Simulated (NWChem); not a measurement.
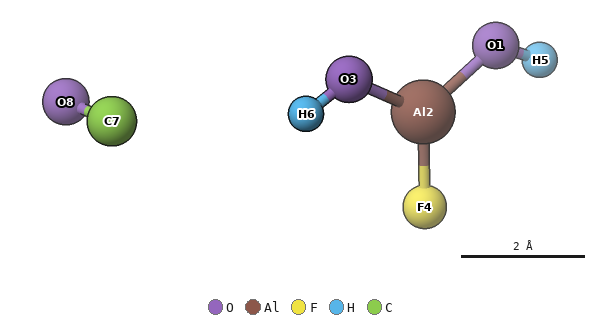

The structure (ball-and-stick view, seen at a tilt; atoms are numbered from 1 in the order of the input). Sticks mark near contacts. Bond lengths as drawn: Al–F 1.65 Å, Al–O 1.68 Å, C–O 1.12 Å and H–O 0.96 Å.

# CH2AlFO3: single-point calculation

- system: CH2AlFO3
- method: CAM-B3LYP/6-31+G*, RKS, dispersion D3(BJ) (NWChem 7.3.0)

Input:
```
START test
memory stack 880 mb heap 220 mb global 1100 mb

GEOMETRY units atomic noautosym nocenter noautoz
  O   -1.09534195   2.52896378  -1.26815741
  Al  -0.09926731  -0.25479177  -0.11296783
  O    1.98604547  -0.24364239   2.28037031
  F   -1.14428586  -2.93612417  -1.30047172
  H   -2.27774359   2.66105564  -2.62554768
  H    2.63063105  -1.75542329   3.02681213
  C    2.15910658  -4.43359984   8.45724250
  O    0.79786127  -4.48430120  10.08531715
END

BASIS spherical bse
  * library 6-31+G*
END

DFT
  xc xcamb88 1.00 lyp 0.81 vwn_5 0.19 hfexch 1.00
  cam 0.33 cam_alpha 0.19 cam_beta 0.46
  disp vdw 4
  grid fine
  convergence energy 1e-08
  direct
  iterations 100
  mulliken
  print low
END

TASK dft energy
```

Command:
```bash
nwchem test.nw > test.out
```

The program's output:
```
Northwest Computational Chemistry Package (NWChem) 7.3.0
             --------------------------------------------------------

           Job information
           ---------------

    nwchem branch   = 7.3.0
    use scalapack   = T
    input           = test.nw
    prefix          = test.
    data base       = ./test.db
    status          = startup
    nproc           =        1

           Memory information
           ------------------

    heap     =     28835836 doubles =      220.0 Mbytes
    stack    =    115343361 doubles =      880.0 Mbytes
    global   =    144179200 doubles =     1100.0 Mbytes (distinct from heap & stack)
    total    =    288358397 doubles =     2200.0 Mbytes
    verify   = yes
    hardfail = no

           Directory information
           ---------------------

  0 permanent = .
  0 scratch   = .

                                NWChem Input Module
                                -------------------

                             Geometry "geometry" -> ""
                             -------------------------

 Output coordinates in a.u. (scale by  1.000000000 to convert to a.u.)

  No.       Tag          Charge          X              Y              Z
 ---- ---------------- ---------- -------------- -------------- --------------
    1 O                    8.0000    -1.09534195     2.52896378    -1.26815741
    2 Al                  13.0000    -0.09926731    -0.25479177    -0.11296783
    3 O                    8.0000     1.98604547    -0.24364239     2.28037031
    4 F                    9.0000    -1.14428586    -2.93612417    -1.30047172
    5 H                    1.0000    -2.27774359     2.66105564    -2.62554768
    6 H                    1.0000     2.63063105    -1.75542329     3.02681213
    7 C                    6.0000     2.15910658    -4.43359984     8.45724250
    8 O                    8.0000     0.79786127    -4.48430120    10.08531715

      Atomic Mass
      -----------

      O                 15.994910
      Al                26.981540
      F                 18.998400
      H                  1.007825
      C                 12.000000

 Effective nuclear repulsion energy (a.u.)     237.8625791595

            Nuclear Dipole moment (a.u.)
            ----------------------------
        X                 Y               Z
 ---------------- ---------------- ----------------
    15.2269974900   -73.0252157100   126.7521325800

            XYZ format geometry
            -------------------
     8
 geometry
 O                    -0.57963004     1.33827010    -0.67108005
 Al                   -0.05253000    -0.13483001    -0.05978001
 O                     1.05097008    -0.12893001     1.20672009
 F                    -0.60553004    -1.55373011    -0.68818005
 H                    -1.20533009     1.40817010    -1.38938010
 H                     1.39207010    -0.92893007     1.60172012
 C                     1.14255008    -2.34616017     4.47538032
 O                     0.42221003    -2.37299017     5.33692038

 ==============================================================================
                                internuclear distances
 ------------------------------------------------------------------------------
       center one      |      center two      | atomic units |       a.u.
 ------------------------------------------------------------------------------
    2 Al               |   1 O                |     3.17426  |     3.17426
    3 O                |   2 Al               |     3.17439  |     3.17439
    4 F                |   2 Al               |     3.11316  |     3.11316
    5 H                |   1 O                |     1.80500  |     1.80500
    6 H                |   3 O                |     1.80503  |     1.80503
    8 O                |   7 C                |     2.12278  |     2.12278
 ------------------------------------------------------------------------------
                         number of included internuclear distances:          6
 ==============================================================================

 ==============================================================================
                                 internuclear angles
 ------------------------------------------------------------------------------
        center 1       |       center 2       |       center 3       |  degrees
 ------------------------------------------------------------------------------
    2 Al               |   1 O                |   5 H                |   122.92
    1 O                |   2 Al               |   3 O                |   118.52
    1 O                |   2 Al               |   4 F                |   120.74
    3 O                |   2 Al               |   4 F                |   120.74
    2 Al               |   3 O                |   6 H                |   122.92
 ------------------------------------------------------------------------------
                            number of included internuclear angles:          5
 ==============================================================================

 Summary of "ao basis" -> "" (spherical)
 ------------------------------------------------------------------------------
       Tag                 Description            Shells   Functions and Types
 ---------------- ------------------------------  ------  ---------------------
 *                          6-31+G*                   on all atoms

                                 NWChem DFT Module
                                 -----------------

                      Basis "ao basis" -> "ao basis" (spherical)
                      -----
  [basis functions not shown]

 Summary of "ao basis" -> "ao basis" (spherical)
 ------------------------------------------------------------------------------
       Tag                 Description            Shells   Functions and Types
 ---------------- ------------------------------  ------  ---------------------
 O                          6-31+G*                  8       18   4s3p1d
 Al                         6-31+G*                 10       22   5s4p1d
 F                          6-31+G*                  8       18   4s3p1d
 H                          6-31+G*                  2        2   2s
 C                          6-31+G*                  8       18   4s3p1d

  int_init: cando_txs set to always be  F
  Caching 1-el integrals
   Time after variat. SCF:      0.7

     ---------------------------------------------
      Total Density - Mulliken Population Analysis
     ---------------------------------------------

    Atom       Charge   Shell Charges
 -----------   ------   -------------------------------------------------------
    1 O    8     8.99   2.00  0.92  3.19  0.97  2.02 -0.18  0.05  0.01
    2 Al  13    11.66   2.00  2.00  5.97  0.45  0.52  0.25  0.32 -0.03 -0.04  0.21
    3 O    8     8.98   2.00  0.92  3.19  0.97  2.03 -0.17  0.04  0.01
    4 F    9     9.58   2.00  0.95  3.51  1.05  2.14 -0.14  0.05  0.01
    5 H    1     0.39   0.36  0.03
    6 H    1     0.39   0.36  0.03
    7 C    6     5.56   2.00  0.82  1.23  0.93  0.34  0.12  0.05  0.07
    8 O    8     8.45   2.00  0.97  2.99  0.87  1.60 -0.03  0.03  0.02
   Time prior to 1st pass:      0.7

           Memory utilization after 1st SCF pass:
           Heap Space remaining (MW):        0.00                1635
          Stack Space remaining (MW):      115.34           115342540

   convergence    iter        energy       DeltaE   RMS-Dens  Diis-err    time
 ---------------- ----- ----------------- --------- --------- ---------  ------
 d= 0,ls=0.0,diis     1   -607.1267872003 -8.45D+02  1.41D-02  1.68D+00     6.2
 d= 0,ls=0.0,diis     2   -607.0367536676  9.00D-02  6.56D-03  3.10D+00    11.8
 d= 0,ls=0.0,diis     3   -607.3041168491 -2.67D-01  1.24D-03  5.43D-02    17.3
 d= 0,ls=0.0,diis     4   -607.3067184120 -2.60D-03  5.79D-04  2.65D-02    22.8
 d= 0,ls=0.0,diis     5   -607.3090368985 -2.32D-03  1.00D-04  3.87D-04    29.4
  Resetting Diis
 d= 0,ls=0.0,diis     6   -607.3090794830 -4.26D-05  3.03D-05  1.33D-05    35.9
 d= 0,ls=0.0,diis     7   -607.3090808392 -1.36D-06  2.15D-05  7.62D-06    42.6
 d= 0,ls=0.0,diis     8   -607.3090804073  4.32D-07  1.26D-05  1.41D-05    49.2
 d= 0,ls=0.0,diis     9   -607.3090815729 -1.17D-06  2.54D-06  1.47D-08    55.8
 d= 0,ls=0.0,diis    10   -607.3090815795 -6.60D-09  4.45D-07  3.47D-09    62.5

         Total DFT energy =     -607.309081579503
      One electron energy =    -1312.962313991929
           Coulomb energy =      528.781074040853
    Exchange-Corr. energy =      -60.987508407112
 Nuclear repulsion energy =      237.862579159537

    Dispersion correction =       -0.002912380851

 Numeric. integr. density =       53.999999863344

     Total iterative time =     61.7s

     ---------------------------------------------
      Total Density - Mulliken Population Analysis
     ---------------------------------------------

    Atom       Charge   Shell Charges
 -----------   ------   -------------------------------------------------------
    1 O    8     8.67   2.00  0.88  2.95  0.99  1.84 -0.17  0.17  0.02
    2 Al  13    12.24   2.00  2.00  5.96  0.52  0.95  0.16  0.35 -0.02 -0.05  0.37
    3 O    8     8.67   2.00  0.88  2.95  0.99  1.84 -0.16  0.15  0.02
    4 F    9     9.38   2.00  0.92  3.32  1.06  2.01 -0.12  0.18  0.01
    5 H    1     0.51   0.47  0.04
    6 H    1     0.51   0.47  0.04
    7 C    6     5.86   2.00  0.81  1.59  0.86  0.36  0.11  0.05  0.08
    8 O    8     8.16   2.00  0.94  2.86  0.88  1.35  0.03  0.06  0.03

     -------------------------------------------
      Total Density - Lowdin Population Analysis
     -------------------------------------------

    Atom       Charge   Shell Charges
 -----------   ------   -------------------------------------------------------
    1 O    8     8.68   1.99  0.82  2.78  0.63  1.89  0.12  0.42  0.02
    2 Al  13    12.00   2.00  1.94  5.88  0.28  0.88  0.08  0.20  0.03  0.07  0.64
    3 O    8     8.68   1.99  0.82  2.78  0.63  1.89  0.12  0.42  0.02
    4 F    9     9.44   1.99  0.90  3.16  0.75  2.02  0.15  0.45  0.01
    5 H    1     0.60   0.42  0.18
    6 H    1     0.60   0.42  0.18
    7 C    6     5.78   1.99  0.66  1.47  0.56  0.72  0.17  0.07  0.15
    8 O    8     8.22   1.99  0.83  2.67  0.60  1.51  0.22  0.32  0.06

 Task  times  cpu:       62.5s     wall:       62.5s
 Total times  cpu:       62.5s     wall:       62.5s
```

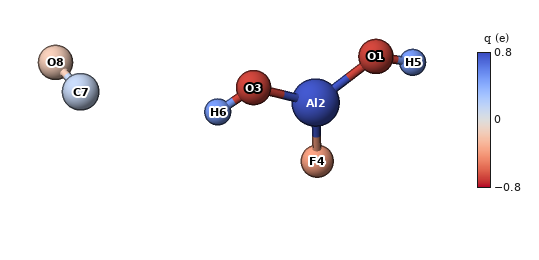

Mulliken charges, as the colour of each atom (ball-and-stick view, seen at a tilt; atoms are numbered from 1 in the order of the input). By element: O −0.67 to −0.16, Al +0.76, F −0.38, H +0.49 and C +0.14 e.

Results in brief:

| quantity | value |
| --- | --- |
| outcome | converged |
| total energy | −607.309082 hartree |
| dispersion energy | −0.002912 hartree |
| hardware | 1 thread of Intel Xeon (Emerald Rapids), 16 GiB of memory available, shared host |
| wall time | 63 s |
| peak memory | 0.12 GiB |
